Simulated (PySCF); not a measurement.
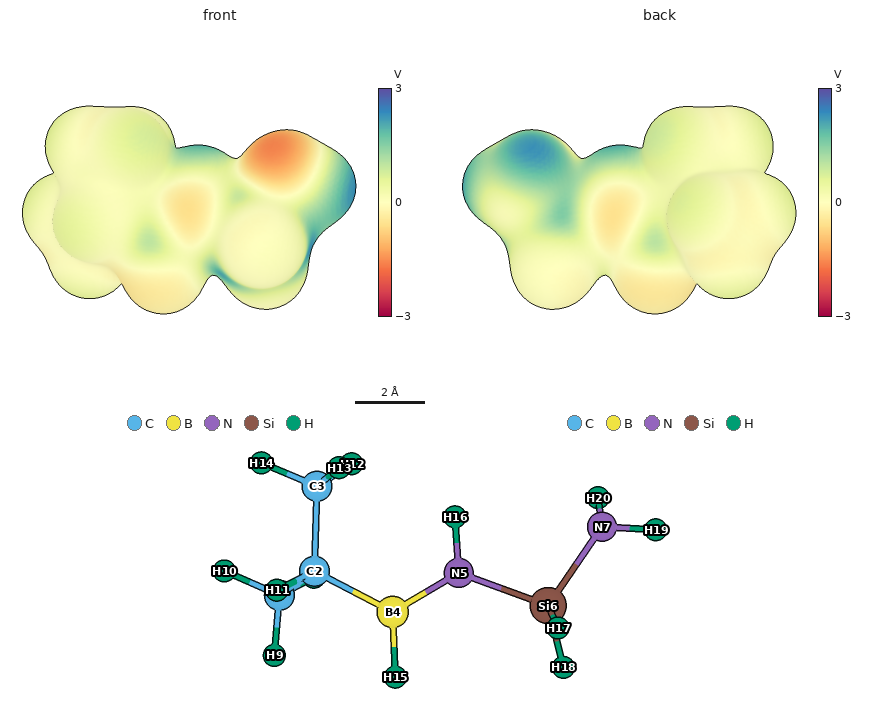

Figure 1: C$_{3}$H$_{13}$BN$_{2}$Si (SMILES CC(C)BN[SiH2]N). The electrostatic potential painted on the density surface at 0.004 e/bohr³, seen from the front and from behind; red is negative and blue positive. The bare structure is drawn below in the same view.

Geometry: GFN2-xTB.

Computed with PBE0/pcSseg-1, SCF density, gas phase, non-relativistic (PySCF).

The calculation's input:

```
{"job": {"kind": "nmr", "xc": "PBE0", "basis": "pcSseg-1"}, "charge": 0, "multiplicity": 1}
C     -2.435508    -1.233936    -0.020928
C     -1.623900     0.000230     0.398315
C     -1.788413     1.097711    -0.656706
B     -0.112412    -0.408232     0.724586
N      0.972992     0.145572     0.053265
Si     2.679654    -0.101424     0.292961
N      3.375204     0.689236    -1.075174
H     -2.045651    -1.644445    -0.950765
H     -2.376533    -2.006244     0.742102
H     -3.483600    -0.977765    -0.173919
H     -2.074636     0.372749     1.328160
H     -1.398789     0.768958    -1.619635
H     -1.263189     2.003476    -0.357975
H     -2.840655     1.347937    -0.790977
H      0.106355    -1.208323     1.555323
H      0.760895     0.842270    -0.647452
H      3.183296     0.628484     1.458842
H      2.923895    -1.545029     0.410949
H      4.374094     0.810291    -1.085976
H      3.061752     0.429162    -1.997727
```

Run with:

```sh
OMP_NUM_THREADS=1 python probes_run.py task.json out
```

Q: Describe the electrostatic potential map.

A: The most negative region (about −1.5 V) lies over N7, the most positive (about +2.2 V) over Si6, H19 and H20. N7 is a likely acceptor of a hydrogen bond.

Q: How polar is the molecule by this calculation?

A: Its dipole moment is 2.12 D.

Timing: the PBE0/pcSseg-1 NMR shielding run behind this (20 atoms in its input) took 71 s of wall time on one thread of Arm Neoverse N1, with a peak memory of 0.9 GiB. The host was shared with other jobs, which can slow a run.
